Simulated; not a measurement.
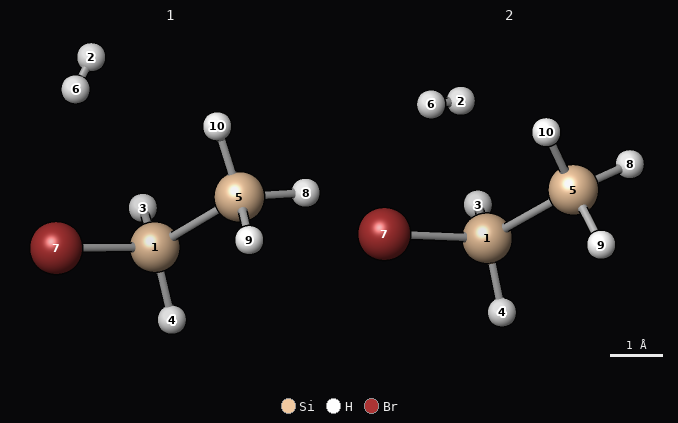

Two geometries of Si2H7Br, drawn at one scale. One is the start of a relaxation, the other its converged end. The picture is a ball-and-stick view, seen at a tilt.

Level of theory: RKS PBE0/def2-SVP. (no spin polarisation; force threshold 0.03 eV/Å; at most 50 steps)

Which of the two is the end point?

Answer. Structure 1 is the relaxed one. The run was meant to prepare an end point of a later path (reaction) calculation, from a guessed geometry; whether the relaxed structure still is that end point isn't judged here. The largest move after the best rigid fit is that of H2, 1.04 Å. By element the largest moves are H 1.04 Å, Br 0.35 Å, Si 0.22 Å. Among the contacts that change: H2–H6 0.703 → 0.762 Å, Si1–Br7 2.289 → 2.242 Å, Si1–Si5 2.351 → 2.343 Å, Si1–H3 1.487 → 1.492 Å. Bond angles that change, for instance: H3–Si1–Si5 114.8° → 112.4°. Among other motions, groups turn about Si1–Si5 by about 25°. Over 14 geometry steps the energy falls by 0.206 eV. Largest force component: 1.8 eV/Å at the start, 0.015 eV/Å at the end. Cost: 26 s on 2 threads of Intel(R) Xeon(R) 6975P-C (Granite Rapids), on a shared host, peak memory 0.25 GiB.

Limits of the set-up: the start holds two separate molecules, 2.4 Å apart at their closest, whose relative position is a soft coordinate and is computed without a dispersion correction.
